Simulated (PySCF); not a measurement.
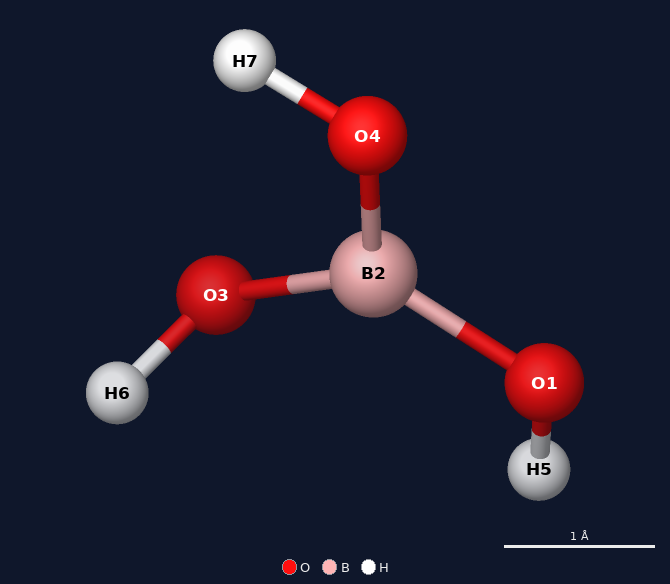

Orthographic view with a scale bar. Computed geometry: PBE0-D3(BJ)/def2-SVP optimisation. No frequency run is at hand to confirm it as a minimum.

Write Cartesian coordinates in Å in the frame of the picture: x to the right, y up, z towards the viewer, origin at the mean of the atomic positions.

```xyz
7
BH3O3
O    1.34  -0.64  -0.03
B    0.20   0.09   0.08
O   -0.85  -0.05  -0.82
O    0.16   1.01   1.08
H    1.31  -1.22  -0.80
H   -1.51  -0.71  -0.57
H   -0.66   1.51   1.06
```

Cost: the PBE0-D3(BJ)/def2-SVP geometry optimisation behind this (7 atoms in its input) took 8.7 s on one thread (processor not recorded).
